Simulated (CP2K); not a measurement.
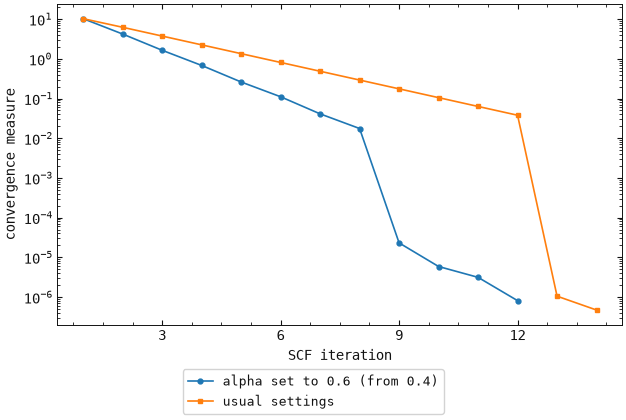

Two SCF runs that differ in one setting.
The run: H5InS (SMILES [SH2+][InH3-]), by RKS OLYP, x2c-TZVPall (CP2K).

> Which runs converged, and in how many iterations?

“alpha set to 0.6 (from 0.4)” converged in 12 iterations. “usual settings” converged in 14 iterations. CP2K mixes the density linearly, with weight alpha, until the error falls below EPS_DIIS, and only then turns to DIIS. That happens at step 12 with the usual settings and at step 8 in the changed run. Both end at the same energy within 1 meV.
